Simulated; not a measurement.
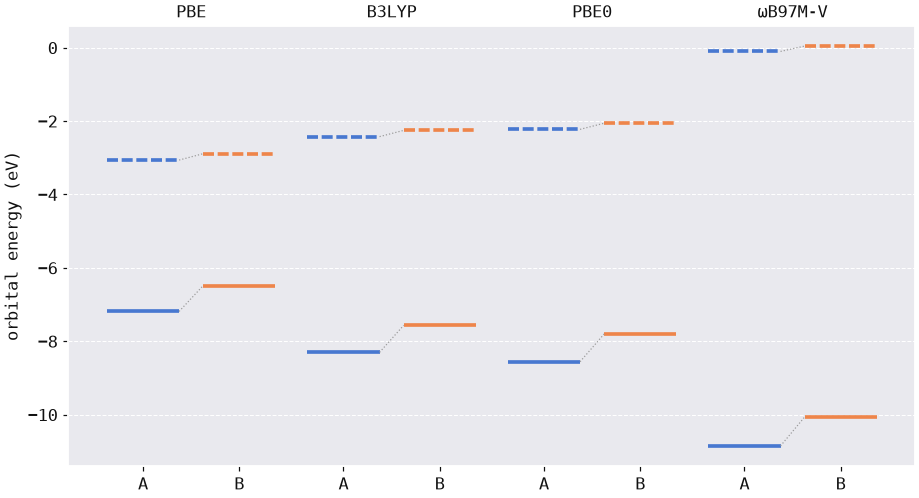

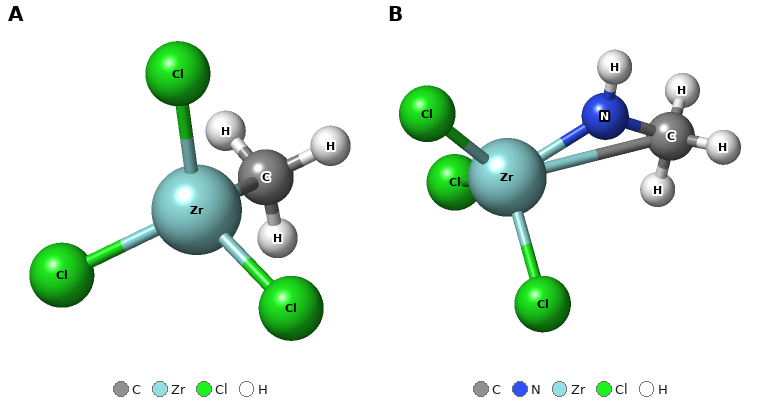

One change: A, CH₃Cl₃Zr (SMILES [CH3][Zr]([Cl])([Cl])[Cl]), becomes B, CH₄Cl₃NZr (SMILES C[NH][Zr]([Cl])([Cl])[Cl]). CH₃ on Zr is replaced by CH₄N (bound through N). HOMO (solid) and LUMO (dashed) computed in def2-TZVPP at PBE0-D4/def2-TZVP geometries, both minima by their frequencies, gas phase. Empty levels above zero depend strongly on the basis.

What does the change do to HOMO and LUMO?

PBE: the HOMO rises by 0.70 eV, the LUMO rises by 0.17 eV, and the separation goes from 4.12 to 3.60 eV. B3LYP: the HOMO rises by 0.74 eV, the LUMO rises by 0.17 eV, and the separation goes from 5.88 to 5.31 eV. PBE0: the HOMO rises by 0.76 eV, the LUMO rises by 0.17 eV, and the separation goes from 6.33 to 5.74 eV. ωB97M-V: the HOMO rises by 0.79 eV, the LUMO rises by 0.15 eV, and the separation goes from 10.75 to 10.11 eV.

Do the functionals agree on the effect?

They agree on the direction for both levels; the HOMO shift lies between 0.70 and 0.79 eV and the LUMO shift between 0.15 and 0.17 eV, while the separations themselves differ by up to 6.6 eV between functionals.

Known limits of this run: core potentials past krypton.
